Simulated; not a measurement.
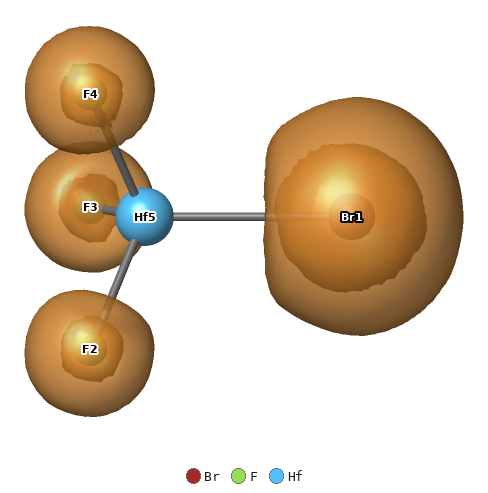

The picture shows: BrF3Hf (SMILES [F][Hf]([F])([F])[Br]). Isosurface of the electron localisation function at 0.75 (orange), seen from one side. Only the valence region is drawn (cores and ρ < 0.01 e/Å³ removed).

Geometry: PBE0-D4/def2-SVP; core potentials replace the inner electrons of Hf.

Theory: isolated molecule in a Gaussian basis; Kohn-Sham density functional theory, functional PBE0.

Input

```
crystal:
  periodic: [false, false, false]
  atoms:
    - {symbol: Br, position_ang: [0.045317, 2.301905, -0.583589]}
    - {symbol: F, position_ang: [-0.844883, -0.361374, 1.695168]}
    - {symbol: F, position_ang: [1.779797, -0.790270, 0.128435]}
    - {symbol: F, position_ang: [-0.938759, -1.103381, -1.299515]}
    - {symbol: Hf, position_ang: [0.008328, -0.120479, 0.018001]}
basis:
  gaussian:
    orbitals: def2-TZVPD
hamiltonian:
  xc: {name: PBE0}
output: {forces: true, orbitals: {seedname: orbitals}}
```

Command:

```sh
dft run input.yaml --threads 2 --pin off --max-ram 5220MiB --events-out events.jsonl --progress --plain --runs-dir runs
```

> Describe the localisation domains.

The ELF exceeds this value in one region wrapped around Br (its valence shell) and three regions wrapped around F (the valence shell of each).

Values along some short contacts:
Hf–F (1.90 Å): the ELF peaks at about 0.85 in the valence shell of F, 0.5 Å from its nucleus, and drops to about 0.20 between the two atoms. Hf–Br (2.50 Å): the ELF peaks at about 0.80 in the valence shell of Br, 1.0 Å from its nucleus, and is about 0.45 at the midpoint.

The run behind this (5 atoms in its input) needed 11 s of wall time on 2 threads of AMD EPYC 7R43 (Zen 3). The host was shared with other jobs. The program was a development build.
